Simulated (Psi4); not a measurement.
# CH4As (SMILES [CH2][AsH2]): a first try and a second

Wanted: a single-point energy of CH4As, UMP2/pcSseg-1 (fitted SCF, IEF-PCM dimethylsulfoxide).

The results are computed with Psi4 1.11.

## 1. The molecule

CH4As has 6 atoms, charge 0, and is taken as a doublet. As SMILES, `[CH2][AsH2]`. The shape comes from GFN2-xTB, which is rough for such elements, and wasn't checked as a minimum. This is one conformer, not always the lowest.

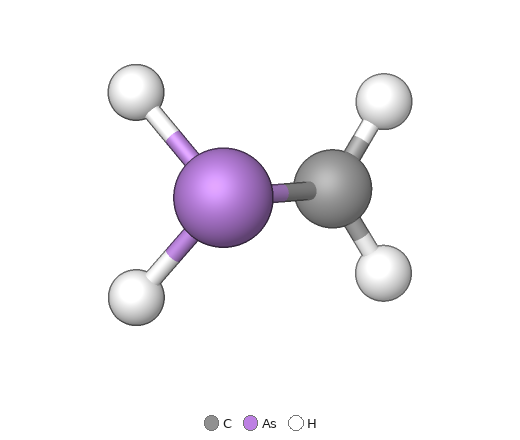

Viewed from a chosen angle; carbon grey, arsenic purple, hydrogen white.

## 2. The input as first written

The input, job.inp:

```
memory 1600 MB

molecule mol {
  0 2
  C     -0.154790    -0.847590     0.019690
  As     0.571540     0.856690     0.335580
  H     -0.764110    -1.306580     0.785600
  H      0.411520    -1.556660    -0.568330
  H      0.666700     1.280320    -1.099250
  H     -0.730860     1.573820     0.526700
  units bohr
  symmetry c1
}

set basis pcSseg-1
set reference uhf
set scf_type df
set freeze_core true
set mp2_type conv
set maxiter 60
set pcm true

pcm = {
  Units = Angstrom
  Medium {
    SolverType = IEFPCM
    Solvent = DMSO
  }
  Cavity {
    Type = GePol
    RadiiSet = UFF
    Scaling = False
    Area = 0.3
    Mode = Implicit
  }
}

energy("mp2")
```

Started as:

```console
$ psi4 -n 1 job.inp job.out
```

job.out:

```text
[...]
  Running in c1 symmetry.
[...]
  Nuclear repulsion =  193.044535665005498
[...]
  Multiplicity = 2
[...]
  Nalpha       = 22
  Nbeta        = 21
[...]
    Number of basis functions: 78
[...]
   @DF-UHF iter   1: -2268.37879698390907    5.34098e+00   3.61766e-02 ADIIS/DIIS
[...]
   @DF-UHF iter  15: -2269.67523896511557   -3.63798e-12   4.79514e-09 DIIS
[...]
   @S^2 Observed:                7.589365435E-01
[...]
    Orbital Energies [Eh]
    ---------------------
    Alpha Occupied:
       1A   -432.476528     2A    -56.274747     3A    -50.156431
       4A    -50.153656     5A    -50.152294     6A    -11.296981
       7A     -8.177403     8A     -6.080239     9A     -6.044536
      10A     -6.037884    11A     -2.333980    12A     -2.318165
      13A     -2.298441    14A     -2.285728    15A     -2.246423
      16A     -1.298288    17A     -0.994339    18A     -0.963442
      19A     -0.631071    20A     -0.490260    21A     -0.446858
      22A     -0.251220
    Alpha Virtual:
      23A      0.170669    24A      0.208428    25A      0.232916
[...]
  @DF-UHF Final Energy: -2269.67523896511557
   => Energetics <=
    Nuclear Repulsion Energy =            193.0445356650054975
    One-Electron Energy =               -3538.8124418648521896
    Two-Electron Energy =                1076.0982062811435753
    PCM Polarization Energy =              -0.0055390464124718
    Total Energy =                      -2269.6752389651155681
  UHF NO Occupations:
  HONO-2 :   20  A 1.9996341
[...]
 Multipole Moments:
 ------------------------------------------------------------------------------------
     Multipole            Electronic (a.u.)      Nuclear  (a.u.)        Total (a.u.)
 ------------------------------------------------------------------------------------
 L = 1.  Multiply by 2.5417464519 to convert [e a0] to [Debye]
 Dipole X            :          1.3847404           -1.6523664           -0.2676260
 Dipole Y            :          1.7540188           -2.3556157           -0.6015968
 Dipole Z            :          0.8723519           -0.9919536           -0.1196017
 Magnitude           :                                                    0.6692137
[...]
	SCS-MP2 Total Energy (a.u.)        : -2270.07453036942297
	SOS-MP2 Total Energy (a.u.)        : -2270.03092005247527
	SCSN-MP2 Total Energy (a.u.)       : -2269.90550143860128
[...]
	SOS-PI-MP2 Total Energy (a.u.)     : -2270.09020023370203
[...]
	MP2 Total Energy (a.u.)            : -2270.10247082209298
[...]
```

It took 4.5 s on 1 thread of Intel Xeon 6975P-C (Granite Rapids), shared host; peak memory 0.38 GiB.

## 3. What went wrong

The program ended normally, but the settings are unsound, so its numbers aren't properties of the molecule.

The fault: the coordinates are read in the wrong unit, so the molecule is scaled by the ratio of bohr to ångström. As the program read them, the closest atoms are 0.57 Å apart, against 1.08 Å in the sound input.

## 4. Second attempt

The input, calc.inp:

```
memory 1.6 GB

molecule {
  0 2
  C
  As 1 1.879338
  H 1 1.081 2 118.9339
  H 1 1.081321 3 113.70741 2 147.81406
  H 2 1.499085 1 96.88757 3 -153.25375
  H 2 1.499016 5 92.4067 1 -97.2114
  symmetry c1
}

set {
  basis       pcSseg-1
  reference   uhf
  scf_type    df
  freeze_core true
  mp2_type    conv
  pcm         true
}

pcm = {
  Units = Angstrom
  Medium {
    SolverType = IEFPCM
    Solvent = DMSO
  }
  Cavity {
    Type = GePol
    RadiiSet = UFF
    Scaling = False
    Area = 0.3
    Mode = Implicit
  }
}

energy_value, wavefunction = energy('mp2', return_wfn=True)
print_variables()
```

Started as:

```console
$ psi4 -i calc.inp -o calc.out -n 1
```

calc.out:

```text
[...]
  Running in c1 symmetry.
[...]
  Nuclear repulsion =  102.154769884689586
[...]
  Multiplicity = 2
[...]
  Nalpha       = 22
  Nbeta        = 21
[...]
    Number of basis functions: 78
[...]
   @DF-UHF iter   1: -2273.12618698970846   -3.09308e+00   3.11490e-02 ADIIS/DIIS
[...]
   @DF-UHF iter  16: -2274.06757248585063   -1.36424e-12   4.52663e-09 DIIS
[...]
   @S^2 Observed:                7.640063537E-01
[...]
    Orbital Energies [Eh]
    ---------------------
    Alpha Occupied:
       1A   -432.469286     2A    -56.195735     3A    -50.086261
       4A    -50.086092     5A    -50.085770     6A    -11.237060
       7A     -7.975727     8A     -5.856804     9A     -5.856502
      10A     -5.853527    11A     -2.094873    12A     -2.094763
      13A     -2.090260    14A     -2.089856    15A     -2.087416
      16A     -0.971807    17A     -0.780080    18A     -0.592373
      19A     -0.498813    20A     -0.482732    21A     -0.452232
      22A     -0.326002
    Alpha Virtual:
      23A      0.147434    24A      0.162759    25A      0.192302
[...]
  @DF-UHF Final Energy: -2274.06757248585063
   => Energetics <=
    Nuclear Repulsion Energy =            102.1547698846895855
    One-Electron Energy =               -3372.2371330609557845
    Two-Electron Energy =                 996.0175836736214023
    PCM Polarization Energy =              -0.0027929832064514
    Total Energy =                      -2274.0675724858506328
  UHF NO Occupations:
  HONO-2 :   20  A 1.9978874
[...]
 Multipole Moments:
 ------------------------------------------------------------------------------------
     Multipole            Electronic (a.u.)      Nuclear  (a.u.)        Total (a.u.)
 ------------------------------------------------------------------------------------
 L = 1.  Multiply by 2.5417464519 to convert [e a0] to [Debye]
 Dipole X            :         -1.3641352            1.4157277            0.0515925
 Dipole Y            :          0.4052928           -0.4196876           -0.0143948
 Dipole Z            :          5.2942977           -5.5586961           -0.2643984
 Magnitude           :                                                    0.2697694
[...]
	SCS-MP2 Total Energy (a.u.)        : -2274.40258826995159
	SOS-MP2 Total Energy (a.u.)        : -2274.37269399299748
	SCSN-MP2 Total Energy (a.u.)       : -2274.22541426816906
[...]
	SOS-PI-MP2 Total Energy (a.u.)     : -2274.42354757752219
[...]
	MP2 Total Energy (a.u.)            : -2274.41152323933557
[...]
```

Wall time 5.1 s (1 thread of Intel Xeon 6975P-C (Granite Rapids), shared host); peak memory 0.38 GiB.

## 5. What came out

Level: UMP2/pcSseg-1 (fitted SCF, IEF-PCM dimethylsulfoxide).

| quantity | value |
| --- | --- |
| total energy | -2274.41152 Eh |
| HOMO energy (Hartree–Fock orbitals) (highest over α and β) | -8.87 eV |
| LUMO energy (Hartree–Fock orbitals) (lowest over α and β) | 2.86 eV |
| correlation energy (10 core orbitals frozen) | -344.0 mEh |
| solvent term in the energy | -7.3 kJ/mol |
| ⟨S²⟩ of the reference determinant | 0.764 |

**Reading.** The first attempt's energy was +117.255 eV off this one.
